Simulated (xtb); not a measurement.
**One shape, several levels: doublet C3H8Sn+**

We compute a comparison of 3 runs (GFN2-xTB, GFN0-xTB, GFN1-xTB) of doublet C3H8Sn+. 

The results are computed with xtb 6.7.1.

8 further runs of the same task are left out: 8 set aside as unsound or not needed.

### 1 The structure to begin with

C3H8Sn+ has 12 atoms, charge +1, and is taken as a doublet. SMILES of the parent species: `[H][Sn]([H])([CH3])[CH]=C`. Geometry: a GFN2-xTB relaxation, a rough one for these elements and not checked as a minimum. That shape belongs to the parent species and isn't relaxed for this state.

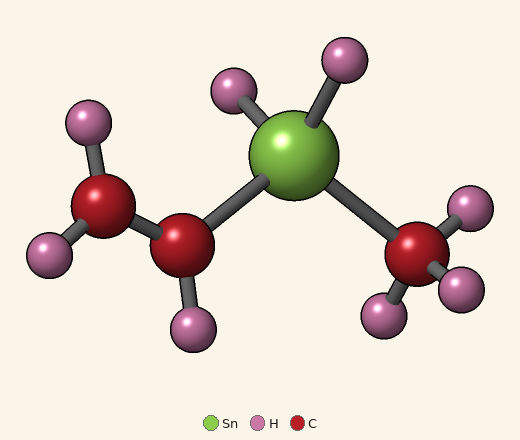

Viewed from a chosen angle; tin green, hydrogen pink, carbon red.

### 2 Energy and forces at GFN2-xTB (run 1)

The input, .CHRG:

```
1
```

The input, .UHF:

```
1
```

The input, struc.tmol:

```
$coord
      1.108494447444      0.853816057628      0.829514179666  sn
      1.261732338890      0.864795366412      3.999567548248  h
      4.145416610547      0.847220913453     -0.091160388252  h
     -0.791644068128      4.219474977371     -0.499832559964  c
      0.103462505323      5.897362803426      0.258231074930  h
     -2.754351415687      4.210442086495      0.088420285371  h
     -0.726070571604      4.317665146806     -2.545706754267  h
     -0.756230600553     -2.500731272501     -0.472526017463  c
      0.071620620123     -4.825566837322     -0.125175458495  c
     -2.508309074261     -2.212737011108     -1.484285384587  h
      1.801778270786     -5.227001357976      0.866930756933  h
     -0.955917960142     -6.444778667207     -0.823996179382  h
$end
```

On the command line:

```sh
xtb --grad --gfn2 -P 1 -- struc.tmol > out.txt
```

Log:

```text
* xtb version 6.7.1
[...]
          :  # basis functions                  30          :
[...]
          :  # electrons                        23          :
[...]
          :  Hamiltonian                  GFN2-xTB          :
[...]
          :  net charge                          1          :
          :  unpaired electrons                  1          :
[...]
   *** convergence criteria satisfied after 23 iterations ***
[...]
         ::                     SUMMARY                     ::
         :::::::::::::::::::::::::::::::::::::::::::::::::::::
         :: total energy             -12.000911013805 Eh    ::
         :: gradient norm              0.070732270823 Eh/a0 ::
         :: HOMO-LUMO gap              4.443381241548 eV    ::
         ::.................................................::
         :: SCC energy               -12.177923813328 Eh    ::
         :: -> isotropic ES            0.089139547631 Eh    ::
         :: -> anisotropic ES         -0.009835001411 Eh    ::
         :: -> anisotropic XC          0.011574569307 Eh    ::
         :: -> dispersion             -0.005120364663 Eh    ::
         :: repulsion energy           0.177012799522 Eh    ::
         :: add. restraining           0.000000000000 Eh    ::
         :: total charge               1.000000000000 e     ::
         :::::::::::::::::::::::::::::::::::::::::::::::::::::
[...]
        12        1.1349           -0.6058533             -16.4861 (HOMO)
        13                         -0.4425620             -12.0427 (LUMO)
[...]
     #   Z          covCN         q      C6AA      α(0)
     1  50 sn       3.669     0.181   325.740    32.929
     2   1 h        0.931     0.083     1.945     2.180
     3   1 h        0.931     0.079     1.984     2.203
     4   6 c        3.654    -0.121    23.159     6.910
     5   1 h        0.926     0.125     1.575     1.962
     6   1 h        0.926     0.115     1.652     2.010
     7   1 h        0.926     0.116     1.646     2.007
     8   6 c        2.787    -0.014    28.336     8.720
     9   6 c        2.877    -0.053    29.309     8.875
    10   1 h        0.926     0.147     1.412     1.859
    11   1 h        0.926     0.154     1.363     1.826
    12   1 h        0.926     0.187     1.167     1.689
[...]
          | TOTAL ENERGY              -12.000911013805 Eh   |
          | GRADIENT NORM               0.070732270823 Eh/α |
          | HOMO-LUMO GAP               4.443381241548 eV   |
           -------------------------------------------------
[...]
```

Standard error:

```text
normal termination of xtb
```

Run time: 0.034 s. Hardware: 1 thread of Intel Xeon Platinum 8488C (Sapphire Rapids), shared host.

### 3 Energy and gradient at GFN0-xTB (run 2)

.CHRG is that of step 2.

.UHF is that of step 2.

The input, mol.coord:

```
$coord
      1.108494447444      0.853816057628      0.829514179666  sn
      1.261732338890      0.864795366412      3.999567548248  h
      4.145416610547      0.847220913453     -0.091160388252  h
     -0.791644068128      4.219474977371     -0.499832559964  c
      0.103462505323      5.897362803426      0.258231074930  h
     -2.754351415687      4.210442086495      0.088420285371  h
     -0.726070571604      4.317665146806     -2.545706754267  h
     -0.756230600553     -2.500731272501     -0.472526017463  c
      0.071620620123     -4.825566837322     -0.125175458495  c
     -2.508309074261     -2.212737011108     -1.484285384587  h
      1.801778270786     -5.227001357976      0.866930756933  h
     -0.955917960142     -6.444778667207     -0.823996179382  h
$end
```

On the command line:

```sh
xtb mol.coord --json --gfn 0 --grad -P 1 > run.log
```

Log:

```text
* xtb version 6.7.1
[...]
          :  # basis functions                  38          :
[...]
          :  # electrons                        23          :
[...]
 Zeroth order Hamiltonian       ...        0 min,  0.000 sec ( 10.747%)
[...]
         ::                     SUMMARY                     ::
         :::::::::::::::::::::::::::::::::::::::::::::::::::::
         :: total energy             -11.396572029168 Eh    ::
         :: gradient norm              0.026946338087 Eh/a0 ::
         :: HOMO-LUMO gap              4.863669334989 eV    ::
         ::.................................................::
         :: H0 energy                -12.894668420294 Eh    ::
         :: repulsion energy           0.197615232795 Eh    ::
         :: electrostat energy         1.302725047336 Eh    ::
         :: -> Gsolv                   0.000000000000 Eh    ::
         ::    -> Gsasa                0.000000000000 Eh    ::
         ::    -> Gshift               0.000000000000 Eh    ::
         :: dispersion energy         -0.002243889006 Eh    ::
         :: short-range corr.          0.000000000000 Eh    ::
         :: add. restraining           0.000000000000 Eh    ::
         :: total charge               1.000000000000 e     ::
         :::::::::::::::::::::::::::::::::::::::::::::::::::::
[...]
        12        1.2654           -0.4497777             -12.2391 (HOMO)
        13                         -0.2710411              -7.3754 (LUMO)
[...]
     #   Z          covCN         q      C6AA      α(0)
     1  50 sn       3.669     0.573   305.509    31.883
     2   1 h        0.931     0.028     2.608     2.525
     3   1 h        0.931     0.027     2.622     2.532
     4   6 c        3.654    -0.637    41.202     9.318
     5   1 h        0.926     0.268     0.810     1.408
     6   1 h        0.926     0.262     0.833     1.427
     7   1 h        0.926     0.263     0.828     1.423
     8   6 c        2.787    -0.234    36.143     9.816
     9   6 c        2.877    -0.210    35.370     9.719
    10   1 h        0.926     0.214     1.031     1.588
    11   1 h        0.926     0.210     1.047     1.600
    12   1 h        0.926     0.234     0.940     1.516
[...]
          | TOTAL ENERGY              -11.396572029168 Eh   |
          | GRADIENT NORM               0.026946338087 Eh/α |
          | HOMO-LUMO GAP               4.863669334989 eV   |
           -------------------------------------------------
[...]
```

Standard error:

```text
normal termination of xtb
```

Run time: 0.03 s. Hardware: 1 thread of Intel Xeon Platinum 8488C (Sapphire Rapids), shared host.

### 4 Energy and forces at GFN1-xTB (run 3)

The input, xtb.inp:

```
$chrg 1
$spin 1
$end
```

The input, coord:

```
$coord
      1.108494447444      0.853816057628      0.829514179666  sn
      1.261732338890      0.864795366412      3.999567548248  h
      4.145416610547      0.847220913453     -0.091160388252  h
     -0.791644068128      4.219474977371     -0.499832559964  c
      0.103462505323      5.897362803426      0.258231074930  h
     -2.754351415687      4.210442086495      0.088420285371  h
     -0.726070571604      4.317665146806     -2.545706754267  h
     -0.756230600553     -2.500731272501     -0.472526017463  c
      0.071620620123     -4.825566837322     -0.125175458495  c
     -2.508309074261     -2.212737011108     -1.484285384587  h
      1.801778270786     -5.227001357976      0.866930756933  h
     -0.955917960142     -6.444778667207     -0.823996179382  h
$end
```

On the command line:

```sh
xtb coord --input xtb.inp --grad --gfn1 > xtb.out
```

Log:

```text
* xtb version 6.7.1
[...]
          :  # basis functions                  38          :
[...]
          :  # electrons                        23          :
[...]
          :  Hamiltonian                  GFN1-xTB          :
[...]
          :  net charge                          1          :
          :  unpaired electrons                  1          :
[...]
   *** convergence criteria satisfied after 13 iterations ***
[...]
         ::                     SUMMARY                     ::
         :::::::::::::::::::::::::::::::::::::::::::::::::::::
         :: total energy             -12.541312385596 Eh    ::
         :: gradient norm              0.069838110815 Eh/a0 ::
         :: HOMO-LUMO gap              4.567232196844 eV    ::
         ::.................................................::
         :: SCC energy               -12.713281479047 Eh    ::
         :: -> electrostatic           0.099886146901 Eh    ::
         :: repulsion energy           0.175642343458 Eh    ::
         :: dispersion energy         -0.003673250007 Eh    ::
         :: halogen bond corr.         0.000000000000 Eh    ::
         :: add. restraining           0.000000000000 Eh    ::
         :: total charge               1.000000000000 e     ::
         :::::::::::::::::::::::::::::::::::::::::::::::::::::
[...]
        12        1.0059           -0.6375244             -17.3479 (HOMO)
        13                         -0.4696817             -12.7807 (LUMO)
[...]
     #   Z sym  total        # sym  WBO       # sym  WBO       # sym  WBO
 ---------------------------------------------------------------------------
     1  50 sn   2.589 --     3 h    0.708     2 h    0.707     4 c    0.567
                             8 c    0.508
     2   1 h    0.993 --     1 sn   0.707     4 c    0.106
     3   1 h    0.994 --     1 sn   0.708     4 c    0.111
     4   6 c    3.851 --     6 h    0.981     7 h    0.980     5 h    0.960
                             1 sn   0.567     3 h    0.111     2 h    0.106
     5   1 h    0.982 --     4 c    0.960
     6   1 h    0.991 --     4 c    0.981
     7   1 h    0.990 --     4 c    0.980
     8   6 c    3.840 --     9 c    2.077    10 h    0.947     1 sn   0.508
     9   6 c    3.976 --     8 c    2.077    11 h    0.935    12 h    0.872
    10   1 h    0.991 --     8 c    0.947
    11   1 h    0.987 --     9 c    0.935
[...]
          | TOTAL ENERGY              -12.541312385596 Eh   |
          | GRADIENT NORM               0.069838110815 Eh/α |
          | HOMO-LUMO GAP               4.567232196844 eV   |
           -------------------------------------------------
[...]
```

Standard error:

```text
normal termination of xtb
```

Wall time 0.034 s (1 thread of Intel Xeon Platinum 8488C (Sapphire Rapids), shared host).

### 5 All runs side by side

| run | level | energy (Eh) | HOMO energy (eV) | LUMO energy (eV) | dispersion energy (kJ/mol) | wall time |
| --- | --- | --- | --- | --- | --- | --- |
| 1 | GFN2-xTB | -12.000911 | -16.49 | -12.04 | -13.44 | 0.034 s |
| 2 | GFN0-xTB | -11.396572 | -12.24 | -7.38 | -5.89 | 0.03 s |
| 3 | GFN1-xTB | -12.541312 | -17.35 | -12.78 | -9.64 | 0.034 s |

### 6 Summary of results

| quantity | value |
| --- | --- |
| run 3: total energy | -12.54131 Eh |
| run 3: HOMO energy (partly filled) | -17.35 eV |
| run 3: LUMO energy | -12.78 eV |
| run 3: dispersion energy | -9.64 kJ/mol |
| run 3: largest force on an atom | 2.261 eV/Å |

In words: Force-field and semi-empirical energies have zeros of their own, so their totals don't compare. All runs together took 0.098 s, the longest 0.034 s.
